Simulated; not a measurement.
**NH2O (quartet): trial inputs and their diagnosis at distance O1–H3 along a hydrogen transfer = 0.892 Å**

1 input is run for NH2O (quartet) as typed; the log has to tell whether the result can be used and what must change.

Method: the settings change from run to run; program: unnamed code, Gaussian basis.

## (1) The system

The geometry derives from fragments relaxed apart (PBE0/def2-TZVP) and kept rigid, so it is no stationary point. A hydrogen atom is moved between rigid fragments.

4 atoms, charge 0, spin multiplicity 4.

Atoms are counted from 1 here; the program's logs count them from 0.

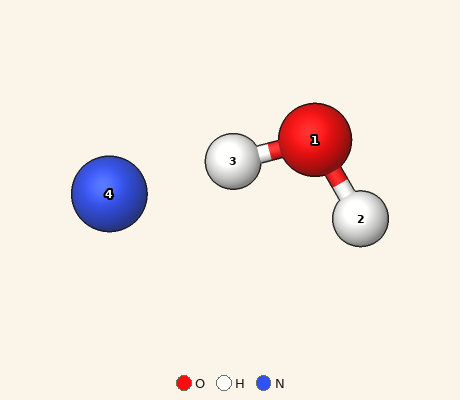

The structure; oxygen red, hydrogen white, nitrogen blue; atoms are numbered from 1 in the order of the file.

## (2) Attempt 1

Contents of in.yaml:

```yaml
crystal:
  periodic: [false, false, false]
  atoms:
    - {symbol: O, position_ang: [-1.000463, -0.029165, 0.000000]}
    - {symbol: H, position_ang: [-1.249773, 0.897410, 0.000000]}
    - {symbol: H, position_ang: [-0.108463, -0.029165, 0.000000]}
    - {symbol: N, position_ang: [1.240537, -0.029165, 0.000000]}
basis:
  gaussian: {orbitals: cc-pVDZ}
magnetization: {spin_polarized: false, initial_magnetization: 3}
correlation: {method: fic_mrcisd_q, electrons: all, active_space: {window: {electrons: 5, orbitals: 5}, states: [{multiplicity: 4, weights: [1, 1]}], root: 2}}
```

Launch:

```console
dft run in.yaml --threads 1 --pin off --events-out ev --progress --plain --max-ram 2393MiB
```

Log:

```text
Error: the active space averages no state 2, counted from zero
```

Run time: 0.03 s. Hardware: 1 thread of Intel Xeon Platinum 8259CL at 2.50GHz, shared host.

**Diagnosis.** The run was refused. The root asked for lies beyond the states averaged. Cure: average more states or name a lower root.

## (3) How the runs ended

```csv
attempt,level,ended,cause,time
1,"MRCISD+Q(5,5)/cc-pVDZ",refused,the root asked for lies beyond the states averaged,0.03 s
```

1 refused.
